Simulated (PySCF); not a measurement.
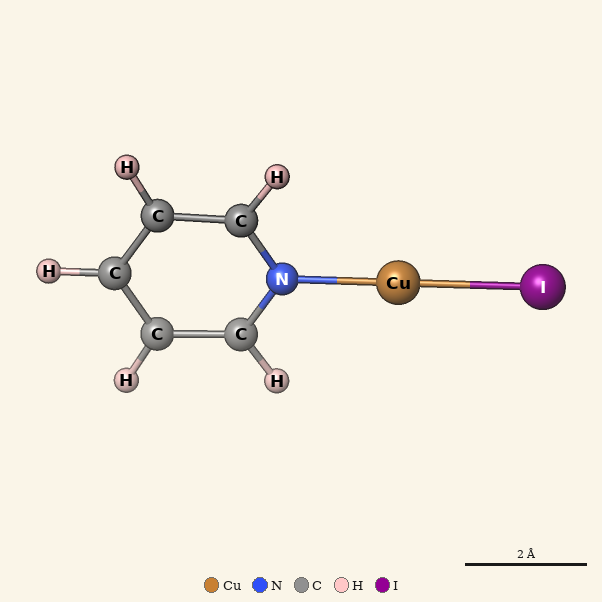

Atoms fade into the background with distance from the viewer. The species is neutral and a spin singlet. The computed structure is the end point of a PBE0-D3(BJ)/def2-SVP optimisation. No frequency run is at hand to confirm it as a minimum. Other spin states may lie lower. Masses are those of the most abundant isotopes; constants are for the rigid equilibrium geometry.

Classify the rotor and give the rotational constants (MHz).

An asymmetric top (C2v): A = 5978, B = 303, C = 288 MHz. Ray's parameter κ is −0.99, close to the prolate limit.

The PBE0-D3(BJ)/def2-SVP geometry optimisation behind this (13 atoms in its input) took 3.8 min of wall time on one thread of Arm Neoverse V1, with a peak memory of 0.73 GiB. The host was shared with other jobs, which can slow a run.
